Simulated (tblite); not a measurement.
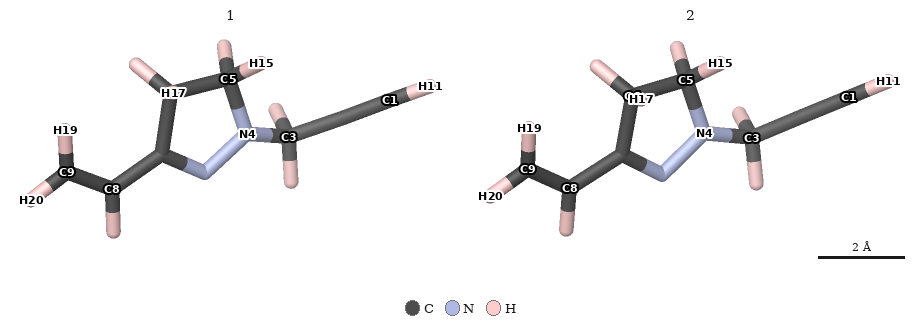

Two geometries of C8H10N2, drawn at one scale. One is the start of a relaxation, the other its converged end. The picture is a stick view, seen at a tilt.

Computed with GFN2-xTB geometry optimisation, gas phase (tblite 0.8.0). 

### Which of the two is the end point?

Structure 1 is the relaxed one. The energy falls by 0.208 eV in 65 geometry steps. The largest move after the best rigid fit is that of an H atom, 0.23 Å. Largest moves by element: H 0.23 Å, N 0.16 Å, C 0.14 Å. Some distances before and after: C–C 1.476 → 1.431 Å, N–N 1.374 → 1.334 Å, C–N 1.467 → 1.438 Å, C–N 1.442 → 1.463 Å. Among the angles between lasting bonds that change: N–N–C 106.0° → 110.8°, N–C–H 107.4° → 111.5°, C–C–N 115.7° → 112.1°.

The GFN2-xTB geometry optimisation behind this (20 atoms in its input) took 0.49 s (wall time) on one thread of Arm Neoverse V1, with a peak memory of 0.18 GiB. The host was shared with other jobs.
